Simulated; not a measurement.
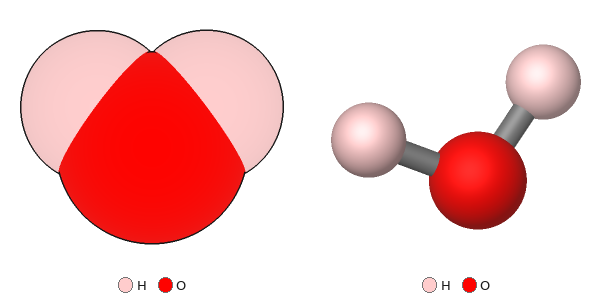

Figure made from data computed with an electronic-structure code.

The same structure drawn twice, from different directions.

Which formula does it have?

H2O, 3 atoms: 2 hydrogen and 1 oxygen.

Which point group does it belong to?

C2v.

How many bonds of each kind are drawn?

2 O–H. Sticks follow a distance rule.

Cost: the PBE0-D4/def2-TZVP relaxation behind this (3 atoms in its input) took 0.5 s of wall time on 4 threads of Arm Neoverse V2. The host was shared with other jobs. The program was a development build.
